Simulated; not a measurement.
## CH6BS (charge +1): molecular dynamics (part 1 of 3)

The run: molecular dynamics of CH6BS, charge +1, SMILES B[SH+]C. Method and program: RKS r2SCANh-D4/6-31G.

It belongs to a series of runs on one base structure; here: dynamics from the start.

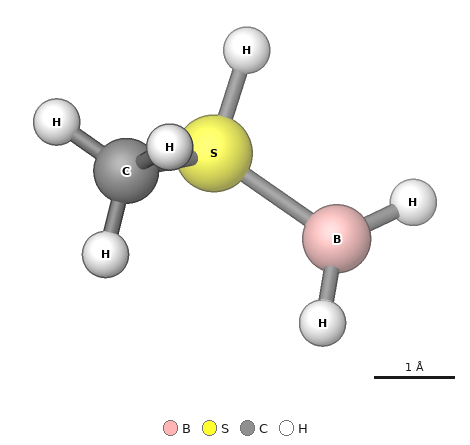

Fig. 1: The input geometry (ball-and-stick view, seen at a tilt). Bond lengths as drawn: B–H 1.18 Å, B–S 1.89 Å, C–H 1.09 Å, C–S 1.90 Å and H–S 1.37 Å.

Input file
```yaml
crystal:
  periodic: [false, false, false]
  atoms:
    - { symbol: B, position_ang: [-1.124371, 0.699214, -1.148755] }
    - { symbol: S, position_ang: [-0.665059, 0.113648, 0.590735] }
    - { symbol: C, position_ang: [1.000747, -0.799764, 0.600372] }
    - { symbol: H, position_ang: [-1.725786, 1.712706, -1.196531] }
    - { symbol: H, position_ang: [-0.835118, -0.055652, -2.008431] }
    - { symbol: H, position_ang: [-0.452121, 1.235406, 1.34645] }
    - { symbol: H, position_ang: [0.867701, -1.645813, -0.071355] }
    - { symbol: H, position_ang: [1.782983, -0.124942, 0.263182] }
    - { symbol: H, position_ang: [1.151024, -1.134794, 1.624331] }
total_charge: 1
basis:
  gaussian: { orbitals: "6-31G" }
hamiltonian:
  xc: r2scanh
  dispersion: d4
md:
  timestep: 1.0
  n_steps: 100
  ensemble: nve_milne
  temperature: 500.0
  initial_velocities: maxwell_boltzmann
  seed: 154172
```

Run on 1 thread of Arm Neoverse V2, 24 GiB of memory available, shared host.

Run as:
```bash
dft run input.yaml --threads 1 --pin off --max-ram 2048MiB --backend cpu --events-out ev --progress --plain --runs-dir out
```

What the program printed
```
Engine: dft, aarch64-unknown-linux-gnu
Functional definition: r2SCANh
  parameter a = 0.1
  parameter k0 = 0.174
  parameter k1 = 0.065
  parameter a1 = 4.9479
  exchange = (1 - a)*r2scan_x(k0 = k0, k1 = k1, a1 = a1) + a*exact_x
  correlation = r2scan_c
630 factors; integrals over basis functions are off by at most 2.1e-4 eV
mean field evaluation 1: about -12629.4876 eV, gradient 4.3e1 eV
mean field evaluation 2: about -12628.2978 eV, gradient 4.5e1 eV
mean field evaluation 4: about -12634.2039 eV, gradient 1.2e0 eV
mean field evaluation 8: about -12634.1973 eV, gradient 1.1e-2 eV
mean field -12634.19732629 eV, -464.2981879745 hartree, gradient 1.9e-5 eV, S^2 0.000000; 0 other end points of the search recorded, 0 dependent functions left out
the calculation of the forces begins
reference -12634.19733268 eV, -464.2981882096 hartree; 16, 16 occupied and 27, 27 virtual orbitals, 630 factors
md step     0: t =     0.00 fs  T =   500.0 K  F+E_penalty+E_count = -12634.22612931 eV  E_kin = 0.452410 eV  conserved = -12633.77371932 eV  (21 SCF iters)
these checks for a lower state are left out or cut short: starts, cluster_reference, orbital_swaps, neighbouring_geometries, increment
630 factors; integrals over basis functions are off by at most 2.2e-4 eV
mean field evaluation 16: about -12634.1377 eV, gradient 5.8e-2 eV
mean field -12634.13774221 eV, -464.2959983002 hartree, gradient 7.9e-5 eV, S^2 0.000000; 0 other end points of the search recorded, 0 dependent functions left out
the calculation of the forces begins
reference -12634.13774861 eV, -464.2959985352 hartree; 16, 16 occupied and 27, 27 virtual orbitals, 630 factors
md step     1: t =     1.00 fs  T =   439.0 K  F+E_penalty+E_count = -12634.16657338 eV  E_kin = 0.397216 eV  conserved = -12633.76935748 eV  (22 SCF iters, 3 dispersion substeps)
[... from here on the SCF iterations and repeated set-up lines of each step are left out, up to the last step ...]
md step     2: t =     2.00 fs  T =   324.7 K  F+E_penalty+E_count = -12634.06704191 eV  E_kin = 0.293795 eV  conserved = -12633.77324733 eV  (22 SCF iters, 3 dispersion substeps)
md step     3: t =     3.00 fs  T =   288.3 K  F+E_penalty+E_count = -12634.03486485 eV  E_kin = 0.260887 eV  conserved = -12633.77397807 eV  (24 SCF iters, 3 dispersion substeps)
md step     4: t =     4.00 fs  T =   329.0 K  F+E_penalty+E_count = -12634.07276729 eV  E_kin = 0.297685 eV  conserved = -12633.77508262 eV  (23 SCF iters, 3 dispersion substeps)
md step     5: t =     5.00 fs  T =   361.9 K  F+E_penalty+E_count = -12634.10157573 eV  E_kin = 0.327480 eV  conserved = -12633.77409577 eV  (22 SCF iters, 3 dispersion substeps)
md step     6: t =     6.00 fs  T =   325.5 K  F+E_penalty+E_count = -12634.06574586 eV  E_kin = 0.294516 eV  conserved = -12633.77122996 eV  (22 SCF iters, 3 dispersion substeps)
md step     7: t =     7.00 fs  T =   245.5 K  F+E_penalty+E_count = -12633.99650853 eV  E_kin = 0.222147 eV  conserved = -12633.77436178 eV  (23 SCF iters, 3 dispersion substeps)
md step     8: t =     8.00 fs  T =   214.9 K  F+E_penalty+E_count = -12633.96862446 eV  E_kin = 0.194403 eV  conserved = -12633.77422195 eV  (23 SCF iters, 3 dispersion substeps)
md step     9: t =     9.00 fs  T =   263.4 K  F+E_penalty+E_count = -12634.01303972 eV  E_kin = 0.238365 eV  conserved = -12633.77467490 eV  (22 SCF iters, 3 dispersion substeps)
md step    10: t =    10.00 fs  T =   339.3 K  F+E_penalty+E_count = -12634.07901847 eV  E_kin = 0.307013 eV  conserved = -12633.77200507 eV  (23 SCF iters, 3 dispersion substeps)
md step    11: t =    11.00 fs  T =   353.6 K  F+E_penalty+E_count = -12634.09299298 eV  E_kin = 0.319919 eV  conserved = -12633.77307368 eV  (22 SCF iters, 3 dispersion substeps)
md step    12: t =    12.00 fs  T =   309.9 K  F+E_penalty+E_count = -12634.05617865 eV  E_kin = 0.280443 eV  conserved = -12633.77573551 eV  (22 SCF iters, 3 dispersion substeps)
md step    13: t =    13.00 fs  T =   280.9 K  F+E_penalty+E_count = -12634.02788952 eV  E_kin = 0.254179 eV  conserved = -12633.77371042 eV  (22 SCF iters, 3 dispersion substeps)
md step    14: t =    14.00 fs  T =   297.3 K  F+E_penalty+E_count = -12634.04243684 eV  E_kin = 0.268961 eV  conserved = -12633.77347572 eV  (24 SCF iters, 3 dispersion substeps)
md step    15: t =    15.00 fs  T =   325.1 K  F+E_penalty+E_count = -12634.06671973 eV  E_kin = 0.294170 eV  conserved = -12633.77255001 eV  (24 SCF iters, 3 dispersion substeps)
md step    16: t =    16.00 fs  T =   314.4 K  F+E_penalty+E_count = -12634.05919658 eV  E_kin = 0.284474 eV  conserved = -12633.77472255 eV  (22 SCF iters, 3 dispersion substeps)
md step    17: t =    17.00 fs  T =   272.4 K  F+E_penalty+E_count = -12634.02013574 eV  E_kin = 0.246494 eV  conserved = -12633.77364202 eV  (22 SCF iters, 3 dispersion substeps)
md step    18: t =    18.00 fs  T =   241.3 K  F+E_penalty+E_count = -12633.99158033 eV  E_kin = 0.218339 eV  conserved = -12633.77324090 eV  (23 SCF iters, 3 dispersion substeps)
md step    19: t =    19.00 fs  T =   256.5 K  F+E_penalty+E_count = -12634.00532920 eV  E_kin = 0.232041 eV  conserved = -12633.77328782 eV  (21 SCF iters, 3 dispersion substeps)
md step    20: t =    20.00 fs  T =   284.2 K  F+E_penalty+E_count = -12634.03137653 eV  E_kin = 0.257165 eV  conserved = -12633.77421185 eV  (23 SCF iters, 3 dispersion substeps)
md step    21: t =    21.00 fs  T =   278.3 K  F+E_penalty+E_count = -12634.02616006 eV  E_kin = 0.251842 eV  conserved = -12633.77431807 eV  (23 SCF iters, 3 dispersion substeps)
md step    22: t =    22.00 fs  T =   243.1 K  F+E_penalty+E_count = -12633.99211693 eV  E_kin = 0.220004 eV  conserved = -12633.77211336 eV  (24 SCF iters, 3 dispersion substeps)
md step    23: t =    23.00 fs  T =   224.8 K  F+E_penalty+E_count = -12633.97764694 eV  E_kin = 0.203409 eV  conserved = -12633.77423788 eV  (23 SCF iters, 3 dispersion substeps)
md step    24: t =    24.00 fs  T =   243.2 K  F+E_penalty+E_count = -12633.99447878 eV  E_kin = 0.220036 eV  conserved = -12633.77444288 eV  (23 SCF iters, 3 dispersion substeps)
md step    25: t =    25.00 fs  T =   243.3 K  F+E_penalty+E_count = -12633.99473775 eV  E_kin = 0.220112 eV  conserved = -12633.77462603 eV  (23 SCF iters, 3 dispersion substeps)
md step    26: t =    26.00 fs  T =   198.8 K  F+E_penalty+E_count = -12633.95200018 eV  E_kin = 0.179851 eV  conserved = -12633.77214964 eV  (24 SCF iters, 3 dispersion substeps)
md step    27: t =    27.00 fs  T =   140.8 K  F+E_penalty+E_count = -12633.90089782 eV  E_kin = 0.127437 eV  conserved = -12633.77346079 eV  (21 SCF iters, 3 dispersion substeps)
md step    28: t =    28.00 fs  T =   133.6 K  F+E_penalty+E_count = -12633.89560065 eV  E_kin = 0.120858 eV  conserved = -12633.77474277 eV  (23 SCF iters, 3 dispersion substeps)
md step    29: t =    29.00 fs  T =   190.2 K  F+E_penalty+E_count = -12633.94606866 eV  E_kin = 0.172085 eV  conserved = -12633.77398403 eV  (23 SCF iters, 3 dispersion substeps)
md step    30: t =    30.00 fs  T =   255.3 K  F+E_penalty+E_count = -12634.00412357 eV  E_kin = 0.230997 eV  conserved = -12633.77312686 eV  (22 SCF iters, 3 dispersion substeps)
md step    31: t =    31.00 fs  T =   261.7 K  F+E_penalty+E_count = -12634.00911123 eV  E_kin = 0.236769 eV  conserved = -12633.77234204 eV  (22 SCF iters, 3 dispersion substeps)
md step    32: t =    32.00 fs  T =   210.8 K  F+E_penalty+E_count = -12633.96575969 eV  E_kin = 0.190768 eV  conserved = -12633.77499169 eV  (22 SCF iters, 3 dispersion substeps)
md step    33: t =    33.00 fs  T =   190.0 K  F+E_penalty+E_count = -12633.94625558 eV  E_kin = 0.171942 eV  conserved = -12633.77431317 eV  (23 SCF iters, 3 dispersion substeps)
md step    34: t =    34.00 fs  T =   243.0 K  F+E_penalty+E_count = -12633.99373942 eV  E_kin = 0.219837 eV  conserved = -12633.77390290 eV  (22 SCF iters, 3 dispersion substeps)
md step    35: t =    35.00 fs  T =   307.9 K  F+E_penalty+E_count = -12634.05117119 eV  E_kin = 0.278574 eV  conserved = -12633.77259677 eV  (21 SCF iters, 3 dispersion substeps)
md step    36: t =    36.00 fs  T =   287.2 K  F+E_penalty+E_count = -12634.03386700 eV  E_kin = 0.259834 eV  conserved = -12633.77403315 eV  (22 SCF iters, 3 dispersion substeps)
md step    37: t =    37.00 fs  T =   185.2 K  F+E_penalty+E_count = -12633.94133628 eV  E_kin = 0.167540 eV  conserved = -12633.77379616 eV  (23 SCF iters, 3 dispersion substeps)
md step    38: t =    38.00 fs  T =    92.6 K  F+E_penalty+E_count = -12633.85729284 eV  E_kin = 0.083780 eV  conserved = -12633.77351273 eV  (24 SCF iters, 3 dispersion substeps)
md step    39: t =    39.00 fs  T =    95.6 K  F+E_penalty+E_count = -12633.86023738 eV  E_kin = 0.086540 eV  conserved = -12633.77369769 eV  (23 SCF iters, 3 dispersion substeps)
md step    40: t =    40.00 fs  T =   166.9 K  F+E_penalty+E_count = -12633.92486221 eV  E_kin = 0.151005 eV  conserved = -12633.77385740 eV  (23 SCF iters, 3 dispersion substeps)
md step    41: t =    41.00 fs  T =   201.8 K  F+E_penalty+E_count = -12633.95685539 eV  E_kin = 0.182633 eV  conserved = -12633.77422262 eV  (22 SCF iters, 3 dispersion substeps)
md step    42: t =    42.00 fs  T =   151.4 K  F+E_penalty+E_count = -12633.90942982 eV  E_kin = 0.136963 eV  conserved = -12633.77246679 eV  (22 SCF iters, 3 dispersion substeps)
md step    43: t =    43.00 fs  T =    75.5 K  F+E_penalty+E_count = -12633.84232244 eV  E_kin = 0.068337 eV  conserved = -12633.77398559 eV  (23 SCF iters, 3 dispersion substeps)
md step    44: t =    44.00 fs  T =    82.1 K  F+E_penalty+E_count = -12633.84835346 eV  E_kin = 0.074245 eV  conserved = -12633.77410860 eV  (22 SCF iters, 3 dispersion substeps)
md step    45: t =    45.00 fs  T =   164.6 K  F+E_penalty+E_count = -12633.92386841 eV  E_kin = 0.148951 eV  conserved = -12633.77491757 eV  (22 SCF iters, 3 dispersion substeps)
md step    46: t =    46.00 fs  T =   231.5 K  F+E_penalty+E_count = -12633.98242688 eV  E_kin = 0.209450 eV  conserved = -12633.77297707 eV  (23 SCF iters, 3 dispersion substeps)
md step    47: t =    47.00 fs  T =   211.3 K  F+E_penalty+E_count = -12633.96363961 eV  E_kin = 0.191158 eV  conserved = -12633.77248172 eV  (23 SCF iters, 3 dispersion substeps)
md step    48: t =    48.00 fs  T =   139.3 K  F+E_penalty+E_count = -12633.90036896 eV  E_kin = 0.126076 eV  conserved = -12633.77429337 eV  (23 SCF iters, 3 dispersion substeps)
md step    49: t =    49.00 fs  T =   106.0 K  F+E_penalty+E_count = -12633.86962472 eV  E_kin = 0.095939 eV  conserved = -12633.77368539 eV  (22 SCF iters, 3 dispersion substeps)
md step    50: t =    50.00 fs  T =   150.2 K  F+E_penalty+E_count = -12633.91034034 eV  E_kin = 0.135897 eV  conserved = -12633.77444374 eV  (23 SCF iters, 3 dispersion substeps)
md step    51: t =    51.00 fs  T =   224.4 K  F+E_penalty+E_count = -12633.97534691 eV  E_kin = 0.203047 eV  conserved = -12633.77230023 eV  (23 SCF iters, 3 dispersion substeps)
md step    52: t =    52.00 fs  T =   235.2 K  F+E_penalty+E_count = -12633.98689238 eV  E_kin = 0.212858 eV  conserved = -12633.77403464 eV  (22 SCF iters, 3 dispersion substeps)
md step    53: t =    53.00 fs  T =   180.8 K  F+E_penalty+E_count = -12633.93803331 eV  E_kin = 0.163610 eV  conserved = -12633.77442374 eV  (21 SCF iters, 3 dispersion substeps)
md step    54: t =    54.00 fs  T =   139.6 K  F+E_penalty+E_count = -12633.90067017 eV  E_kin = 0.126289 eV  conserved = -12633.77438108 eV  (22 SCF iters, 3 dispersion substeps)
md step    55: t =    55.00 fs  T =   168.0 K  F+E_penalty+E_count = -12633.92545275 eV  E_kin = 0.151982 eV  conserved = -12633.77347065 eV  (23 SCF iters, 3 dispersion substeps)
md step    56: t =    56.00 fs  T =   212.0 K  F+E_penalty+E_count = -12633.96475650 eV  E_kin = 0.191782 eV  conserved = -12633.77297405 eV  (23 SCF iters, 3 dispersion substeps)
md step    57: t =    57.00 fs  T =   205.0 K  F+E_penalty+E_count = -12633.96009611 eV  E_kin = 0.185489 eV  conserved = -12633.77460694 eV  (23 SCF iters, 3 dispersion substeps)
md step    58: t =    58.00 fs  T =   155.6 K  F+E_penalty+E_count = -12633.91371395 eV  E_kin = 0.140824 eV  conserved = -12633.77288956 eV  (23 SCF iters, 3 dispersion substeps)
md step    59: t =    59.00 fs  T =   117.2 K  F+E_penalty+E_count = -12633.88009598 eV  E_kin = 0.106088 eV  conserved = -12633.77400755 eV  (22 SCF iters, 3 dispersion substeps)
md step    60: t =    60.00 fs  T =   131.6 K  F+E_penalty+E_count = -12633.89211516 eV  E_kin = 0.119031 eV  conserved = -12633.77308371 eV  (24 SCF iters, 3 dispersion substeps)
md step    61: t =    61.00 fs  T =   164.8 K  F+E_penalty+E_count = -12633.92365195 eV  E_kin = 0.149125 eV  conserved = -12633.77452711 eV  (23 SCF iters, 3 dispersion substeps)
md step    62: t =    62.00 fs  T =   180.3 K  F+E_penalty+E_count = -12633.93665446 eV  E_kin = 0.163141 eV  conserved = -12633.77351333 eV  (23 SCF iters, 3 dispersion substeps)
md step    63: t =    63.00 fs  T =   166.5 K  F+E_penalty+E_count = -12633.92350717 eV  E_kin = 0.150691 eV  conserved = -12633.77281584 eV  (22 SCF iters, 3 dispersion substeps)
md step    64: t =    64.00 fs  T =   166.4 K  F+E_penalty+E_count = -12633.92536129 eV  E_kin = 0.150585 eV  conserved = -12633.77477620 eV  (22 SCF iters, 3 dispersion substeps)
md step    65: t =    65.00 fs  T =   212.8 K  F+E_penalty+E_count = -12633.96657574 eV  E_kin = 0.192501 eV  conserved = -12633.77407502 eV  (21 SCF iters, 3 dispersion substeps)
md step    66: t =    66.00 fs  T =   262.1 K  F+E_penalty+E_count = -12634.01197240 eV  E_kin = 0.237146 eV  conserved = -12633.77482663 eV  (23 SCF iters, 3 dispersion substeps)
md step    67: t =    67.00 fs  T =   266.2 K  F+E_penalty+E_count = -12634.01296758 eV  E_kin = 0.240894 eV  conserved = -12633.77207367 eV  (24 SCF iters, 3 dispersion substeps)
md step    68: t =    68.00 fs  T =   224.4 K  F+E_penalty+E_count = -12633.97699284 eV  E_kin = 0.203083 eV  conserved = -12633.77390950 eV  (24 SCF iters, 3 dispersion substeps)
md step    69: t =    69.00 fs  T =   203.1 K  F+E_penalty+E_count = -12633.95746227 eV  E_kin = 0.183801 eV  conserved = -12633.77366167 eV  (24 SCF iters, 3 dispersion substeps)
md step    70: t =    70.00 fs  T =   229.4 K  F+E_penalty+E_count = -12633.98210090 eV  E_kin = 0.207554 eV  conserved = -12633.77454710 eV  (24 SCF iters, 3 dispersion substeps)
md step    71: t =    71.00 fs  T =   271.6 K  F+E_penalty+E_count = -12634.01914148 eV  E_kin = 0.245716 eV  conserved = -12633.77342533 eV  (23 SCF iters, 3 dispersion substeps)
md step    72: t =    72.00 fs  T =   263.8 K  F+E_penalty+E_count = -12634.01034577 eV  E_kin = 0.238653 eV  conserved = -12633.77169238 eV  (23 SCF iters, 3 dispersion substeps)
md step    73: t =    73.00 fs  T =   195.0 K  F+E_penalty+E_count = -12633.95211685 eV  E_kin = 0.176482 eV  conserved = -12633.77563463 eV  (24 SCF iters, 3 dispersion substeps)
md step    74: t =    74.00 fs  T =   148.9 K  F+E_penalty+E_count = -12633.90869168 eV  E_kin = 0.134717 eV  conserved = -12633.77397469 eV  (24 SCF iters, 3 dispersion substeps)
md step    75: t =    75.00 fs  T =   183.2 K  F+E_penalty+E_count = -12633.93979032 eV  E_kin = 0.165734 eV  conserved = -12633.77405663 eV  (24 SCF iters, 3 dispersion substeps)
md step    76: t =    76.00 fs  T =   260.4 K  F+E_penalty+E_count = -12634.00852229 eV  E_kin = 0.235621 eV  conserved = -12633.77290115 eV  (22 SCF iters, 3 dispersion substeps)
md step    77: t =    77.00 fs  T =   276.3 K  F+E_penalty+E_count = -12634.02435934 eV  E_kin = 0.249961 eV  conserved = -12633.77439822 eV  (21 SCF iters, 3 dispersion substeps)
md step    78: t =    78.00 fs  T =   224.1 K  F+E_penalty+E_count = -12633.97695025 eV  E_kin = 0.202782 eV  conserved = -12633.77416847 eV  (21 SCF iters, 3 dispersion substeps)
md step    79: t =    79.00 fs  T =   187.8 K  F+E_penalty+E_count = -12633.94309353 eV  E_kin = 0.169928 eV  conserved = -12633.77316564 eV  (24 SCF iters, 3 dispersion substeps)
md step    80: t =    80.00 fs  T =   234.9 K  F+E_penalty+E_count = -12633.98639324 eV  E_kin = 0.212554 eV  conserved = -12633.77383878 eV  (24 SCF iters, 3 dispersion substeps)
md step    81: t =    81.00 fs  T =   327.8 K  F+E_penalty+E_count = -12634.07076034 eV  E_kin = 0.296630 eV  conserved = -12633.77413075 eV  (23 SCF iters, 3 dispersion substeps)
md step    82: t =    82.00 fs  T =   374.7 K  F+E_penalty+E_count = -12634.11314071 eV  E_kin = 0.339080 eV  conserved = -12633.77406026 eV  (23 SCF iters, 3 dispersion substeps)
md step    83: t =    83.00 fs  T =   338.7 K  F+E_penalty+E_count = -12634.07869452 eV  E_kin = 0.306438 eV  conserved = -12633.77225650 eV  (23 SCF iters, 3 dispersion substeps)
md step    84: t =    84.00 fs  T =   270.7 K  F+E_penalty+E_count = -12634.01887209 eV  E_kin = 0.244925 eV  conserved = -12633.77394749 eV  (24 SCF iters, 3 dispersion substeps)
md step    85: t =    85.00 fs  T =   272.5 K  F+E_penalty+E_count = -12634.02099425 eV  E_kin = 0.246602 eV  conserved = -12633.77439240 eV  (24 SCF iters, 3 dispersion substeps)
md step    86: t =    86.00 fs  T =   352.9 K  F+E_penalty+E_count = -12634.09443013 eV  E_kin = 0.319311 eV  conserved = -12633.77511875 eV  (24 SCF iters, 3 dispersion substeps)
md step    87: t =    87.00 fs  T =   420.2 K  F+E_penalty+E_count = -12634.15296075 eV  E_kin = 0.380174 eV  conserved = -12633.77278635 eV  (23 SCF iters, 3 dispersion substeps)
md step    88: t =    88.00 fs  T =   386.1 K  F+E_penalty+E_count = -12634.12177810 eV  E_kin = 0.349364 eV  conserved = -12633.77241397 eV  (23 SCF iters, 3 dispersion substeps)
md step    89: t =    89.00 fs  T =   290.8 K  F+E_penalty+E_count = -12634.03814572 eV  E_kin = 0.263146 eV  conserved = -12633.77499997 eV  (23 SCF iters, 3 dispersion substeps)
md step    90: t =    90.00 fs  T =   247.8 K  F+E_penalty+E_count = -12633.99825341 eV  E_kin = 0.224229 eV  conserved = -12633.77402486 eV  (23 SCF iters, 3 dispersion substeps)
md step    91: t =    91.00 fs  T =   290.3 K  F+E_penalty+E_count = -12634.03675301 eV  E_kin = 0.262689 eV  conserved = -12633.77406393 eV  (23 SCF iters, 3 dispersion substeps)
md step    92: t =    92.00 fs  T =   354.3 K  F+E_penalty+E_count = -12634.09287757 eV  E_kin = 0.320579 eV  conserved = -12633.77229905 eV  (21 SCF iters, 3 dispersion substeps)
md step    93: t =    93.00 fs  T =   354.0 K  F+E_penalty+E_count = -12634.09391669 eV  E_kin = 0.320285 eV  conserved = -12633.77363155 eV  (23 SCF iters, 3 dispersion substeps)
md step    94: t =    94.00 fs  T =   292.8 K  F+E_penalty+E_count = -12634.03992395 eV  E_kin = 0.264930 eV  conserved = -12633.77499357 eV  (24 SCF iters, 3 dispersion substeps)
md step    95: t =    95.00 fs  T =   250.2 K  F+E_penalty+E_count = -12633.99950205 eV  E_kin = 0.226353 eV  conserved = -12633.77314875 eV  (24 SCF iters, 3 dispersion substeps)
md step    96: t =    96.00 fs  T =   284.1 K  F+E_penalty+E_count = -12634.02981533 eV  E_kin = 0.257067 eV  conserved = -12633.77274865 eV  (23 SCF iters, 3 dispersion substeps)
md step    97: t =    97.00 fs  T =   356.5 K  F+E_penalty+E_count = -12634.09713573 eV  E_kin = 0.322583 eV  conserved = -12633.77455288 eV  (23 SCF iters, 3 dispersion substeps)
md step    98: t =    98.00 fs  T =   391.0 K  F+E_penalty+E_count = -12634.12822846 eV  E_kin = 0.353820 eV  conserved = -12633.77440845 eV  (22 SCF iters, 3 dispersion substeps)
md step    99: t =    99.00 fs  T =   362.6 K  F+E_penalty+E_count = -12634.10077207 eV  E_kin = 0.328074 eV  conserved = -12633.77269800 eV  (22 SCF iters, 3 dispersion substeps)
these checks for a lower state are left out or cut short: starts, cluster_reference, orbital_swaps, neighbouring_geometries, increment
630 factors; integrals over basis functions are off by at most 2.2e-4 eV
mean field -12634.03815814 eV, -464.2923386532 hartree, gradient 7.8e-5 eV, S^2 0.000000; 0 other end points of the search recorded, 0 dependent functions left out
the calculation of the forces begins
reference -12634.03816453 eV, -464.2923388880 hartree; 16, 16 occupied and 27, 27 virtual orbitals, 630 factors
630 factors; integrals over basis functions are off by at most 2.2e-4 eV
mean field evaluation 576: about -12634.0382 eV, gradient 7.8e-5 eV
mean field -12634.03815814 eV, -464.2923386532 hartree, gradient 7.8e-5 eV, S^2 0.000000; 1 other end points of the search recorded, 0 dependent functions left out
the calculation of the forces begins
reference -12634.03816453 eV, -464.2923388880 hartree; 16, 16 occupied and 27, 27 virtual orbitals, 630 factors
md step   100: t =   100.00 fs  T =   323.9 K  F+E_penalty+E_count = -12634.06695615 eV  E_kin = 0.293041 eV  conserved = -12633.77391534 eV  (23 SCF iters, 3 dispersion substeps)
```

The r2SCANh-D4/6-31G dynamics run behind this (9 atoms in its input) took 3.6 min (wall time) on one thread of Arm Neoverse V2. The machine was shared with other jobs. The program was a development build.
